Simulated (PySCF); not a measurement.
## Electronic structure of C2H8O2Si (SMILES COCO[SiH3]) in real space

Input file:

```
{"job": {"kind": "nmr", "xc": "PBE0", "basis": "pcSseg-1"}, "charge": 0, "multiplicity": 1}
C     -2.130019     0.225131    -0.528571
O     -1.124080    -0.687332    -0.925192
C     -0.127360    -0.856998     0.017469
O      0.591499     0.309322     0.220607
Si     2.192353     0.554337     0.302770
H     -1.708482     1.215697    -0.340638
H     -2.837907     0.274925    -1.352155
H     -2.635744    -0.129185     0.377380
H      0.510020    -1.660927    -0.367079
H     -0.555571    -1.166036     0.990372
H      2.205721     2.006882     0.333172
H      2.881731    -0.027311    -0.850414
H      2.733450    -0.058019     1.520805
```

Run with:

```sh
OMP_NUM_THREADS=1 python probes_run.py task.json out
```

Geometry: GFN2-xTB.

All numbers below come from PBE0/pcSseg-1, SCF density, gas phase, non-relativistic in PySCF.

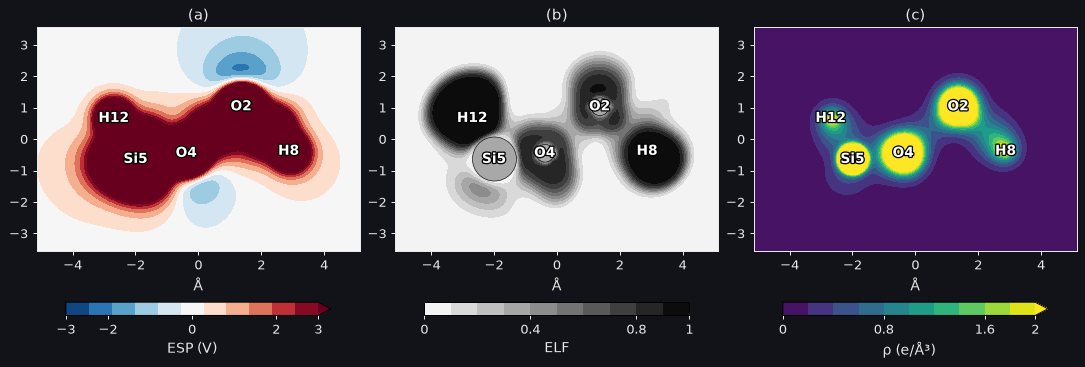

Figure 1. (a) electrostatic potential; (b) electron localisation function; (c) total electron density on the plane of atoms O4, Si5 and H12. Grey discs cover the atomic cores in the ELF map.

**Read the bonding off the picture.**

The plane passes through O, Si and H nuclei.
Si–O (1.62 Å): the density is about 1.1 e/Å³ at the midpoint; the ELF peaks at about 0.85 between the atoms; a short, strongly polar bond.
Si–H (1.46 Å): ρ is about 0.82 e/Å³ halfway; the ELF climbs to about 1 towards the hydrogen, as it does in any bond to H.
The ELF also peaks beside O4 and O2, away from the bonds: lone-pair regions.
In this plane, outside the dense part of the molecule, the potential is most negative (−2.0 V) near O2.

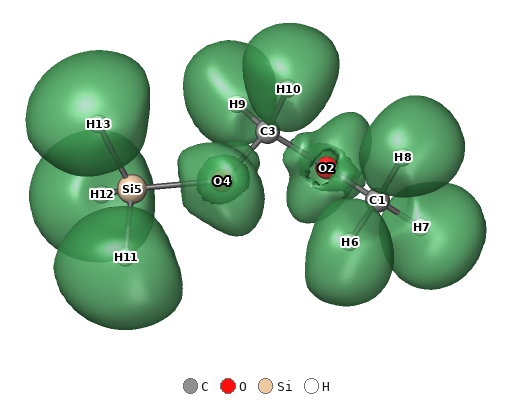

Figure 2. Isosurface of the electron localisation function at 0.75 (green), seen at a tilt. Only the valence region is drawn (cores and ρ < 0.01 e/Å³ removed).

**What do the ELF domains correspond to?**

At this value the surface marks out eight regions around hydrogen nuclei and two regions on O in which the atom's valence shell and bonds are merged.


C–O (1.38 Å): the ELF peaks at about 0.90 between the atoms; a shared but strongly polarised pair.

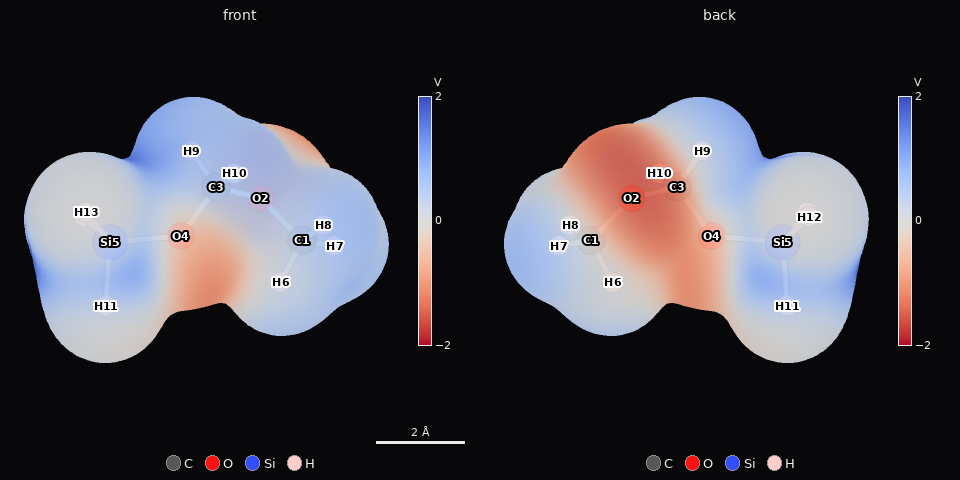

Figure 3. The electrostatic potential painted on the density surface at 0.002 e/bohr³, seen from the front and from behind; the colour scale runs from red (negative) to blue (positive).

**Which sites attract a positive test charge, and which a negative one?**

A positive charge is drawn to the negative regions and a negative charge to the positive ones. The most negative region (about −1.5 V, or −35 kcal/mol for a unit charge) lies over O2, the most positive (about +1.7 V, or +39 kcal/mol for a unit charge) over Si5. O2 is a likely acceptor of a hydrogen bond.

**How polar is the molecule by this calculation?**

Its dipole moment is 0.91 D.

Cost: the PBE0/pcSseg-1 NMR shielding run behind this (13 atoms in its input) took 7.8 s (wall time) on one thread of AMD EPYC 9R45, with a peak memory of 0.63 GiB. The host was shared, so the time is rough.
